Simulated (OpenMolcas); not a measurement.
# Single-point calculation of SiNH4O2 (part 1 of 3)

- system: SiNH4O2, multiplicity 2, SMILES N[Si](O)O
- method: CASSCF/ANO-R1, sfX2C (OpenMolcas 26.06)

The geometry comes from this level: PBE0-D4/def2-TZVP.

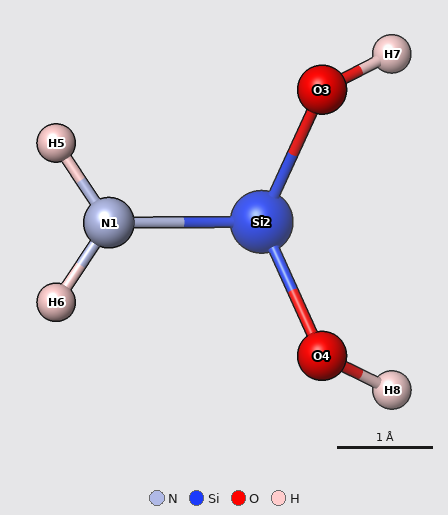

Figure 1. The structure as given in the input (ball-and-stick view, seen on its broad side; atoms are numbered from 1 in the order of the input).

## Input
```
* H4NO2Si CASSCF

&GATEWAY
 COORD = input.xyz
 BASIS = ANO-R0
 GROUP = NoSym

&SEWARD

&RASSCF
 FILEORB = $CurrDir/step1.RasOrb
 ALTER = 2
 1 14 20
 1 22 24
 SPIN = 2
 NACTEL = 3 0 0
 INACTIVE = 19
 RAS2 = 3
 ORBLISTING = Nothing
>>> COPY $Project.RunFile RUNFIL1
>>> COPY $Project.RasOrb INPORB

&GATEWAY
 COORD = input.xyz
 BASIS = ANO-R1
 GROUP = NoSym
 RICD

&SEWARD
>>> COPY $Project.RunFile RUNFIL2

&EXPBAS

&RASSCF
 FILEORB = $Project.ExpOrb
 SPIN = 2
 NACTEL = 3 0 0
 INACTIVE = 19
 RAS2 = 3
 ORBLISTING = Nothing
 ORBAPPEAR = Compact
```

## File input.xyz
```
8

N     -0.498000     1.267000     0.129300
Si     0.096000    -0.243600    -0.376000
O      1.641600    -0.288300     0.202600
O     -0.956500    -1.334700     0.277900
H      0.071200     2.094000     0.065100
H     -1.483600     1.467400     0.110500
H      2.250900    -0.848000    -0.280900
H     -1.029400    -2.171000    -0.184200
```

Run on 1 thread of AMD EPYC (Zen 3), 176 GiB of memory available, shared host.

Launched with:
```bash
export MOLCAS_MEM=1860
pymolcas step2.input > step2.log
```

## The program's output
```
--- Start Module: gateway ---

                                              &GATEWAY

                       available to each process: 1.9 GB of memory, 1 thread

++    Symmetry information:
      ---------------------

                    Character Table for C1

                             E
                    a        1  x, y, xy, Rz, z, xz, Ry, yz, Rx, I
--

++    Basis set information:
      ----------------------

      Basis set label: N.ANO-R...2S1P.

      Electronic valence basis set:
      ------------------
      Associated Effective Charge   7.000000 au
      Associated Actual Charge      7.000000 au
      Nuclear Model: Finite nucleus - Gaussian distribution
        Gaussian exponent, Xi/bohr**(-2):  6.28656E+08

      Shell  nPrim  nBasis  Cartesian Spherical Contaminant
         s      13       2        X
         p       8       1        X

      Basis set label: SI.ANO-R...3S2P.

      Electronic valence basis set:
      ------------------
      Associated Effective Charge  14.000000 au
      Associated Actual Charge     14.000000 au
      Nuclear Model: Finite nucleus - Gaussian distribution
        Gaussian exponent, Xi/bohr**(-2):  4.34677E+08

      Shell  nPrim  nBasis  Cartesian Spherical Contaminant
         s      16       3        X
         p      11       2        X

      Basis set label: O.ANO-R...2S1P.

      Electronic valence basis set:
      ------------------
      Associated Effective Charge   8.000000 au
      Associated Actual Charge      8.000000 au
      Nuclear Model: Finite nucleus - Gaussian distribution
        Gaussian exponent, Xi/bohr**(-2):  5.86314E+08

      Shell  nPrim  nBasis  Cartesian Spherical Contaminant
         s      13       2        X
         p       8       1        X

      Basis set label: H.ANO-R...1S.

      Electronic valence basis set:
      ------------------
      Associated Effective Charge   1.000000 au
      Associated Actual Charge      1.000000 au
      Nuclear Model: Finite nucleus - Gaussian distribution
        Gaussian exponent, Xi/bohr**(-2):  2.12482E+09

      Shell  nPrim  nBasis  Cartesian Spherical Contaminant
         s       7       1        X
--

++    Molecular structure info:
      -------------------------

                    ************************************************
                    **** Cartesian Coordinates / bohr, angstrom ****
                    ************************************************

     Center  Label                x              y              z                     x              y              z
        1      N1              -0.941084       2.394283       0.244342             -0.498000       1.267000       0.129300
        2      SI2              0.181414      -0.460337      -0.710537              0.096000      -0.243600      -0.376000
        3      O3               3.102174      -0.544808       0.382859              1.641600      -0.288300       0.202600
        4      O4              -1.807523      -2.522217       0.525155             -0.956500      -1.334700       0.277900
        5      H5               0.134549       3.957087       0.123021              0.071200       2.094000       0.065100
        6      H6              -2.803598       2.772984       0.208815             -1.483600       1.467400       0.110500
        7      H7               4.253585      -1.602488      -0.530824              2.250900      -0.848000      -0.280900
        8      H8              -1.945284      -4.102595      -0.348088             -1.029400      -2.171000      -0.184200

                    ***************************************
                    *    InterNuclear Distances / bohr    *
                    ***************************************

               1 N1            2 SI2           3 O3            4 O4            5 H5            6 H6
    1 N1       0.000000
    2 SI2      3.212577        0.000000
    3 O3       5.000538        3.119855        0.000000
    4 O4       5.000155        3.119961        5.294858        0.000000
    5 H5       1.901068        4.495625        5.398275        6.776041        0.000000
    6 H6       1.900956        4.495539        6.776148        5.397351        3.168937        0.000000
    7 H7       6.599972        4.233129        1.810869        6.220773        6.950024        8.336405
    8 H8       6.600668        4.233232        6.218438        1.810835        8.337033        6.951290

               7 H7            8 H8
    7 H7       0.000000
    8 H8       6.686546        0.000000

                    *******************************************
                    *    InterNuclear Distances / angstrom    *
                    *******************************************

               1 N1            2 SI2           3 O3            4 O4            5 H5            6 H6
    1 N1       0.000000
    2 SI2      1.700022        0.000000
    3 O3       2.646171        1.650956        0.000000
    4 O4       2.645968        1.651012        2.801918        0.000000
    5 H5       1.006002        2.378983        2.856644        3.585727        0.000000
    6 H6       1.005943        2.378937        3.585783        2.856155        1.676929        0.000000
    7 H7       3.492555        2.240075        0.958271        3.291891        3.677794        4.411435
    8 H8       3.492923        2.240130        3.290656        0.958253        4.411768        3.678464

               7 H7            8 H8
    7 H7       0.000000
    8 H8       3.538368        0.000000

                    **************************************
                    *    Valence Bond Angles / degree    *
                    **************************************
                          Atom centers                 Phi
                      5 H5       1 N1       6 H6       112.92
--

            Nuclear Potential Energy            176.84240519 au

--- Stop Module: gateway /rc=_RC_ALL_IS_WELL_ ---

--- Start Module: seward ---

                                              &SEWARD

                       available to each process: 1.9 GB of memory, 1 thread

               SEWARD will generate:
                  Multipole Moment integrals up to order  2
                  Kinetic Energy integrals
                  Nuclear Attraction integrals (finite nuclei - Gaussian type)
                  One-Electron Hamiltonian integrals
                  Velocity integrals
                  Relativistic X2C integrals
                  Orbital angular momentum around (  0.1569  -0.3510  -0.0319 )
                  Velocity quadrupole around (  0.1569  -0.3510  -0.0319 )
                  Atomic mean-field integrals
                  Two-Electron Repulsion integrals

                   Integrals are discarded if absolute value <: 1.00E-14
                   Integral cutoff threshold is set to       <: 1.00E-16

            Nuclear Potential Energy            176.84240519 au

      Basis set specifications :
      Symmetry species         a
      Basis functions           28

--- Stop Module: seward /rc=_RC_ALL_IS_WELL_ ---
--- Module seward spent 3 seconds ---

--- Start Module: rasscf ---

                                              &RASSCF

                       available to each process: 1.9 GB of memory, 1 thread

      Header of the ONEINT file:
      --------------------------

      OrdInt status: non-squared

      Cartesian coordinates in angstrom:
      -----------------------------------------------------
      No.  Label        X            Y            Z
      -----------------------------------------------------
       1   N1        -0.49800000   1.26700000   0.12930000
       2   SI2        0.09600000  -0.24360000  -0.37600000
       3   O3         1.64160000  -0.28830000   0.20260000
       4   O4        -0.95650000  -1.33470000   0.27790000
       5   H5         0.07120000   2.09400000   0.06510000
       6   H6        -1.48360000   1.46740000   0.11050000
       7   H7         2.25090000  -0.84800000  -0.28090000
       8   H8        -1.02940000  -2.17100000  -0.18420000
      -----------------------------------------------------
      Nuclear repulsion energy =  176.84240519

++    Wave function specifications:
      -----------------------------

      Number of closed shell electrons          38
      Number of electrons in active shells       3
      Max number of holes in RAS1 space          0
      Max nr of electrons in RAS3 space          0
      Number of inactive orbitals               19
      Number of active orbitals                  3
      Number of secondary orbitals               6
      Spin quantum number                      0.5
      State symmetry                             1
--

++    Orbital specifications:
      -----------------------

      Symmetry species                           1
                                                 a
      Frozen orbitals                            0
      Inactive orbitals                         19
      Active orbitals                            3
      RAS1 orbitals                              0
      RAS2 orbitals                              3
      RAS3 orbitals                              0
      Secondary orbitals                         6
      Deleted orbitals                           0
      Number of basis functions                 28
--

++    CI expansion specifications:
      ----------------------------

      Number of CSFs                             8
      Number of determinants                     9
      Number of root(s) required                 1
      Root chosen for geometry opt.              1
      CI root used                               1

      highest root included in the CI            1
      max. size of the explicit Hamiltonian      8
--

++    Optimization specifications:
      ----------------------------

      RASSCF algorithm: Conventional
      Maximum number of macro iterations       200
      Maximum number of SX iterations          100
      Threshold for RASSCF energy            1.000E-08
      Threshold for max MO rotation          1.000E-01
      Threshold for max BLB element          1.000E-04
      Level shift parameter                  5.000E-01
      Make Quasi-Newton update
--

      The MO-coefficients are taken from the file:
      step1.RasOrb
      Title: RASSCF canonical orbitals for CASPT2

      Total molecular charge    0.00

      Molecular orbitals exchanged:
        In symmetry  1 :  14  20
        In symmetry  1 :  22  24

      ************************************************************************************************************************
      *                                            Wave function control section                                             *
      ************************************************************************************************************************

                                         RASSCF iterations: Energy and convergence statistics
                                         ----------------------------------------------------

          iter iter root      energy       change     param      element    value   shift minimum  type update hh:mm:ss
 Nr of preliminary CI iterations:   1
        1   1    6    1  -495.43683194    0.00E+00   4.23E-01*  13  20 1  5.40E-04*  0.21   0.00    SX    NO    0:00:00
        2   1    6    1  -495.43972973   -2.90E-03*  1.68E-01*  22  27 1 -1.83E-03*  0.21   0.00    SX    NO    0:00:00
        3   1    6    1  -495.44069365   -9.64E-04* -2.72E-02   18  22 1  1.26E-03*  0.21   0.00    SX    NO    0:00:00
        4   1    6    1  -495.44071994   -2.63E-05*  9.25E-03   18  22 1  6.17E-04*  0.21   0.00    SX    NO    0:00:00
        5   1    6    1  -495.44073111   -1.12E-05*  1.31E-02   18  22 1  2.93E-04*  0.21   2.50    LS   YES    0:00:00
        6   1    6    1  -495.44075174   -2.06E-05*  1.82E-02   12  20 1  2.84E-04*  0.21   2.50    LS   YES    0:00:00
        7   1    6    1  -495.44078950   -3.78E-05*  4.62E-02   18  22 1 -8.02E-04*  0.21   2.50    QN   YES    0:00:00
        8   1    6    1  -495.44070364    8.59E-05*  8.49E-02   18  22 1 -2.31E-03*  0.21  -0.50    QN   YES    0:00:00
        9   1    7    1  -495.44114573   -4.42E-04*  8.64E-02   12  20 1  1.20E-03*  0.21   2.50    LS   YES    0:00:00
       10   1    7    1  -495.44177418   -6.28E-04*  8.75E-02   18  22 1  3.40E-03*  0.21   2.50    LS   YES    0:00:00
       11   1    7    1  -495.44248124   -7.07E-04*  2.58E-01*  18  22 1  6.27E-03*  0.21   2.50    QN   YES    0:00:00
       12   1   12    1  -495.44309659   -6.15E-04* -1.22E-01*  18  22 1  1.38E-02*  0.20   0.68    QN   YES    0:00:00
       13   1    8    1  -495.44461728   -1.52E-03* -1.15E-01*  18  22 1  1.08E-02*  0.20   2.08    SX   YES    0:00:00
       14   1    8    1  -495.44893113   -4.31E-03*  2.17E-01*  18  22 1  8.50E-03*  0.20   2.50    QN   YES    0:00:00
       15   1    8    1  -495.45295475   -4.02E-03* -3.76E-02   13  22 1  3.76E-03*  0.18   0.86    QN   YES    0:00:00
       16   1    7    1  -495.45323119   -2.76E-04*  2.06E-02   13  22 1  1.45E-03*  0.19   1.13    QN   YES    0:00:00
       17   1    7    1  -495.45329020   -5.90E-05* -1.59E-02   20  27 1  1.68E-03*  0.19   0.93    QN   YES    0:00:00
       18   1    7    1  -495.45333980   -4.96E-05*  1.97E-02   20  27 1  1.46E-03*  0.19   1.93    QN   YES    0:00:00
       19   1    7    1  -495.45340422   -6.44E-05*  2.31E-02   16  22 1 -1.38E-03*  0.19   2.12    QN   YES    0:00:00
       20   1    7    1  -495.45347782   -7.36E-05* -1.89E-02   16  22 1 -1.47E-03*  0.19   1.98    QN   YES    0:00:00
       21   1    7    1  -495.45354068   -6.29E-05*  1.28E-02   18  22 1  1.46E-03*  0.19   1.72    QN   YES    0:00:00
       22   1    7    1  -495.45357725   -3.66E-05*  8.80E-03   18  22 1  1.61E-03*  0.19   1.53    QN   YES    0:00:00
       23   1    6    1  -495.45359311   -1.59E-05* -6.51E-03   18  22 1  1.16E-03*  0.19   1.53    QN   YES    0:00:00
       24   1    6    1  -495.45359985   -6.74E-06* -4.21E-03   18  22 1  4.96E-04*  0.19   1.54    QN   YES    0:00:00
       25   1    6    1  -495.45360239   -2.54E-06* -1.77E-03   19  22 1 -2.12E-04*  0.19   1.45    QN   YES    0:00:00
       26   1    5    1  -495.45360317   -7.83E-07* -1.22E-03   18  22 1 -1.52E-04*  0.19   1.37    QN   YES    0:00:00
       27   1    5    1  -495.45360340   -2.30E-07*  5.47E-04   18  22 1 -1.25E-04*  0.19   1.38    QN   YES    0:00:00
       28   1    5    1  -495.45360348   -7.54E-08*  3.54E-04   18  22 1 -5.44E-05   0.19   1.44    QN   YES    0:00:00
       29   1    5    1  -495.45360350   -2.41E-08*  1.81E-04   20  26 1  1.03E-05   0.19   1.37    QN   YES    0:00:00
       30   1    4    1  -495.45360351   -5.36E-09  -6.42E-05   19  26 1 -6.51E-06   0.19   1.31    QN   YES    0:00:00
      Convergence after 30 iterations
       31   1    4    1  -495.45360351   -1.08E-09  -6.42E-05   17  22 1  4.34E-06   0.19   1.31    QN   YES    0:00:00

      ************************************************************************************************************************
                                                      Wave function printout:
                       occupation of active orbitals, and spin coupling of open shells (u,d: Spin up or down)
      ************************************************************************************************************************

      Note: transformation to natural orbitals
      has been made, which may change the order of the CSFs.

      printout of CI-coefficients larger than  0.05 for root  1
      energy=    -495.453604
      conf/sym  111     Coeff  Weight
             1  2u0   0.99364 0.98733
             8  0u2   0.11172 0.01248

      Natural orbitals and occupation numbers for root  1
      sym 1:   1.974749   1.000099   0.025152

      ************************************************************************************************************************
      *                                                    Final results                                                     *
      ************************************************************************************************************************

++    Final optimization conditions:
      ------------------------------

      Average CI energy                            -495.45360351
      RASSCF energy for state  1                   -495.45360351
      Super-CI energy                                -0.00000000
      RASSCF energy change                           -0.00000000
      Max change in MO coefficients               8.720E-05
      Max non-diagonal density matrix element    -6.420E-05
      Maximum BLB matrix element                  4.344E-06
      (orbital pair  17,  22 in symmetry   1)
      Norm of electronic gradient            9.955E-06
--

      Final state energy(ies):
      ------------------------

::    RASSCF root number  1 Total energy:   -495.45360351
      Von Neumann Entropy (Root   1) =  0.59747

      Mulliken population analysis for root number:  1
      -----------------------------------------------

++    Molecular charges:
      ------------------

      Mulliken charges per centre
      ---------------------------

                N1      SI2     O3      O4      H5      H6      H7      H8
      Total    7.7905 13.1773  8.5596  8.5695  0.7501  0.7495  0.7128  0.6906

      N-E     -0.7905  0.8227 -0.5596 -0.5695  0.2499  0.2505  0.2872  0.3094

      Total electronic charge=   41.000000

      Total            charge=   -0.000000
--

      Expectation values of various properties for root number:  1
      -----------------------------------------------------------

++    Molecular properties:
      ---------------------
```

Cost: the OpenMolcas run behind this (8 atoms in its input) took 20 s (wall time) on one thread of AMD EPYC 7R43 (Zen 3). The machine was shared with other jobs, which can slow a run.
